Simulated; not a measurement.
**CBFO2: density, localisation and related maps**

Input file:

```
basis:
  gaussian: {orbitals: def2-TZVPD}
crystal:
  periodic: [false, false, false]
  atoms:
    - {symbol: C, position_ang: [-0.496578, 1.684737, -0.535450]}
    - {symbol: B, position_ang: [-0.988417, 0.110186, -1.022625]}
    - {symbol: F, position_ang: [-1.551630, -0.598086, -0.058209]}
    - {symbol: O, position_ang: [-0.048005, 2.715319, -0.655100]}
    - {symbol: O, position_ang: [-0.640868, 0.114831, -2.219060]}
total_charge: 0
hamiltonian: {xc: pbe0}
output: {forces: true, orbitals: {seedname: orbitals}}
```

Command:

```sh
dft run input.yaml --threads 1 --pin off --max-ram 2610MiB --events-out events.jsonl --progress --plain --runs-dir runs
```

Geometry: B3LYP-D3(BJ)/def2-SVP.

All numbers below come from isolated molecule in a Gaussian basis; Kohn-Sham density functional theory, functional PBE0.

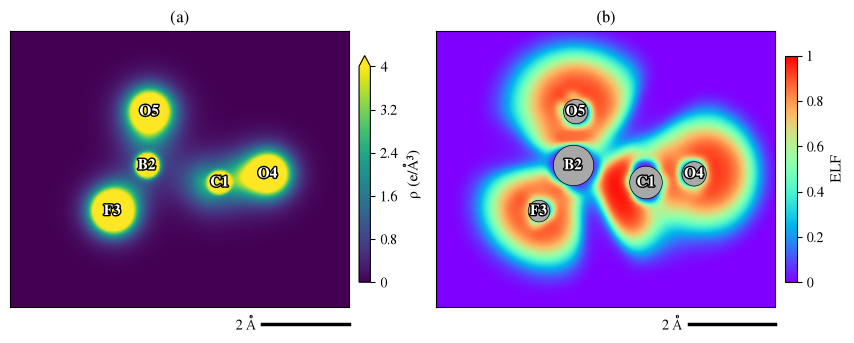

Figure 1. (a) total electron density; (b) electron localisation function on the molecular plane. Grey discs cover the atomic cores in the ELF map.

**Describe what can be read from this map.**

The section cuts through C, B, F and O sites. C–O (1.13 Å): ρ is about 4.2 e/Å³ halfway; the ELF peaks at about 0.85 between the atoms: a short, multiple covalent bond. B–O (1.25 Å): ρ at the midpoint is about 2.8 e/Å³; the ELF peaks at about 0.85 between the atoms (a short, strongly polar bond). B–F (1.32 Å): ρ at the midpoint is about 2.2 e/Å³; the ELF peaks at about 0.85 between the atoms; a polar covalent bond. C–B (1.72 Å): ρ is about 0.93 e/Å³ halfway, with its minimum of 0.7 e/Å³ about 1.2 Å from C; the ELF peaks at about 0.95 between the atoms; localised, covalent bonding. The ELF also peaks beside F3, O4 and O5, away from the bonds: lone-pair regions.

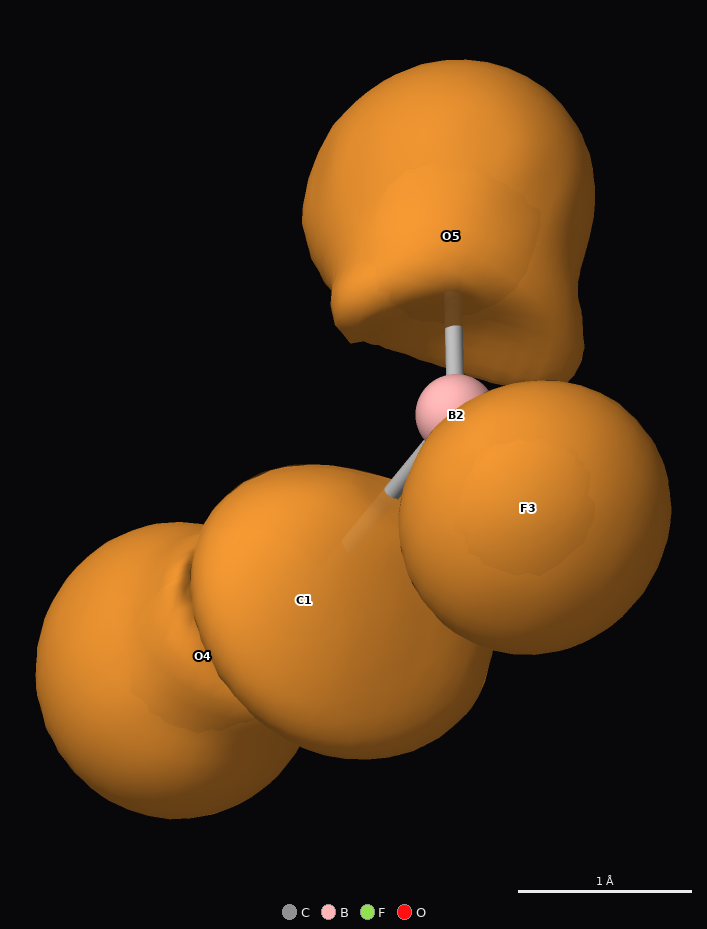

Figure 2. Isosurface of the ELF at 0.75 (orange), seen at an oblique angle. Only the valence region is drawn (cores and ρ < 0.01 e/Å³ removed).

**Identify the bonds, lone pairs and shells in this picture.**

The ELF exceeds this value in one region between bonded B–C atoms (shared pairs), one region on F in which the atom's valence shell and bonds are merged and two regions on O in which the atom's valence shell and bonds are merged.

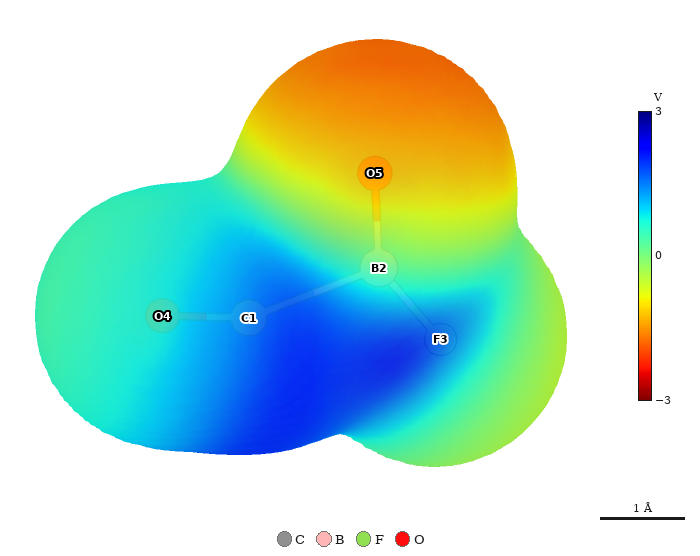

Figure 3. The molecular electrostatic potential painted on the density surface at 0.002 e/bohr³, seen at a tilt; red is negative and blue positive.

**Which sites attract a positive test charge, and which a negative one?**

A positive charge is drawn to the negative regions and a negative charge to the positive ones. The most negative region (about −1.8 V) lies over O5, the most positive (about +2.1 V) over C1 and B2. O5 is a likely acceptor of a hydrogen bond.

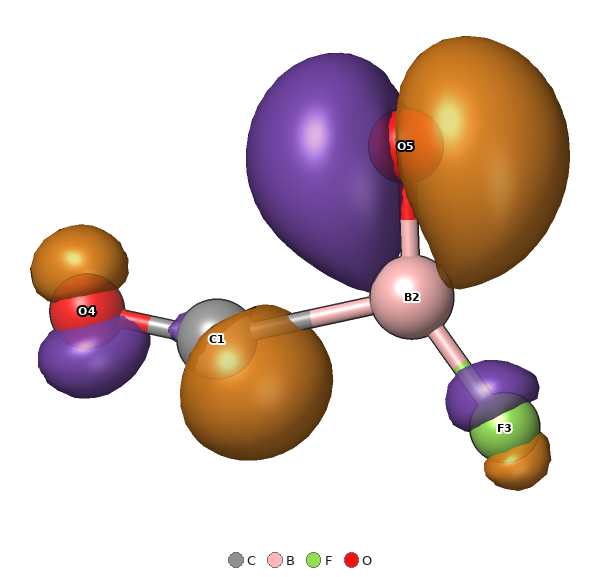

Figure 4. The HOMO at ±0.15 Å⁻³ᐟ² (orange and purple are the two phases), seen at a tilt.

**What is the character of this orbital?**

By Hirshfeld shares it lies mainly on O5 (about 70 %), B2 (about 10 %) and C1 (about 10 %); it is symmetric in the molecular plane (an in-plane orbital: σ, lone-pair or in-plane π type); largely a lone pair of O5. Its energy is −8.86 eV.

Cost: the run behind this (5 atoms in its input) took 12 s on one thread of Intel Xeon at 2.5 GHz (Skylake/Cascade Lake). The host was shared, so the time is rough. The program was a development build.
